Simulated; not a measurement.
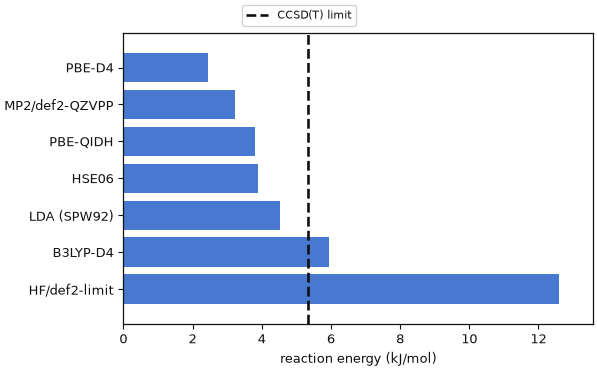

Electronic reaction energy of C₃H₇FO (CCOCF) + AlNH₄ ([NH2][AlH2]) → C₂H₈AlN (CC[NH][AlH2]) + CH₃FO (OCF) (SMILES in brackets) at several levels (functionals in def2-TZVPP unless a basis is named), isolated molecules at PBE0-D4 triple-zeta geometries, minima by their frequencies, no zero-point or thermal terms. The line is frozen-core CCSD(T) at the basis limit (MP2 extrapolated from triple and quadruple zeta, plus CCSD(T) less MP2 in a smaller set). PBE-QIDH holds a correlation term that converges slowly with the basis, so part of the distance to the limit is basis error. No dispersion term is added to PBE-QIDH and HSE06. The distance of MP2/def2-QZVPP to the limit includes basis error.

> What do zero-point energy and temperature add?

Zero-point change 2.3 kJ/mol; at 298.15 K and 1 bar the CCSD(T) limit plus thermal terms gives an enthalpy of reaction of 7.3 and a free energy of 5.5 kJ/mol (harmonic PBE0-D4 modes, ideal gas).

> Give the values.

| level | kJ/mol | less CCSD(T) limit |
| --- | --- | --- |
| PBE-D4 | 2.4 | −2.9 |
| MP2/def2-QZVPP | 3.2 | −2.1 |
| PBE-QIDH | 3.8 | −1.5 |
| HSE06 | 3.9 | −1.4 |
| LDA (SPW92) | 4.5 | −0.8 |
| B3LYP-D4 | 6.0 | 0.6 |
| HF/def2-limit | 12.6 | 7.2 |
| CCSD(T) limit | 5.3 | 0.0 |

Caveats: one conformer of each flexible molecule.
